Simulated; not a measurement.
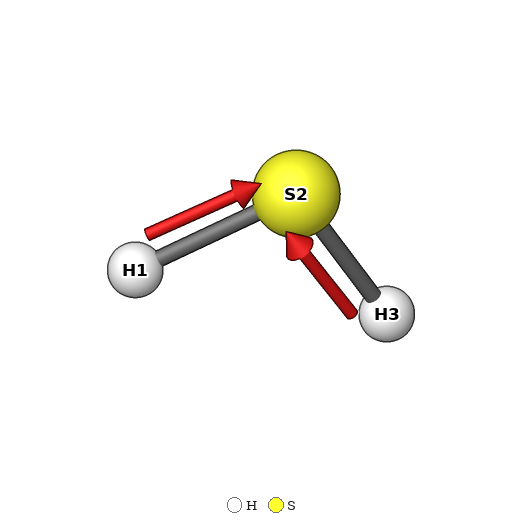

The arrows show one normal mode. Harmonic vibrations computed with RKS PBE0-D4/def2-TZVP at a stationary point of the same level.

**What kind of motion is it?**

Mostly in-phase stretching of 2 S–H bonds.

**Estimate its harmonic wavenumber.**

2724 cm⁻¹; it is mode 2 of 3 counted from the lowest.

Timing: the PBE0-D4/def2-TZVP vibrational analysis behind this (3 atoms in its input) needed 0.5 s (wall time) on 8 threads of Arm Neoverse V2. The host was shared, and the program was a development build.
